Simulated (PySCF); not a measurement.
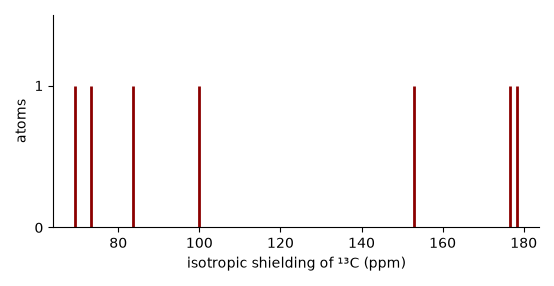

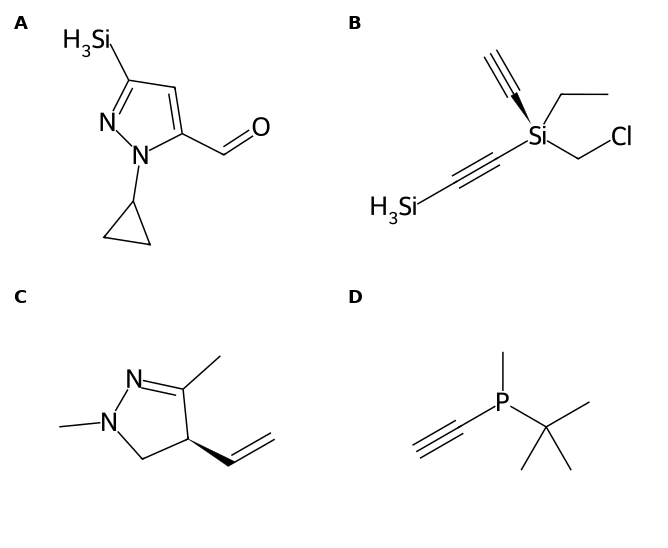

The sticks are computed shieldings of one of the molecules, for one fixed geometry (GFN2-xTB) with near-equal lines merged to their mean. Low shielding means a high chemical shift. Method: GIAO PBE0/pcSseg-1 NMR shielding, non-relativistic, gas phase (PySCF 2.14.0).

### Which molecule gives this pattern?

B, `C#C[Si@@](C#C[SiH3])(CC)CCl`. Its 7 C atoms give lines at 69.4, 73.3, 83.6, 99.9, 153.1, 176.5, 178.4 ppm.

The geometry is semi-empirical. Around P, Si such bond lengths and angles can be off by a tenth of an ångström or more and by several degrees, and values that hang on the shape move with them.

Timing: 4 timed runs behind this (PBE0/pcSseg-1 NMR shielding; inputs of 21 atoms) needed 40 to 59 s of wall time each, on one thread of Arm Neoverse V1 or Arm Neoverse V2. The hosts were shared, so the times are rough.
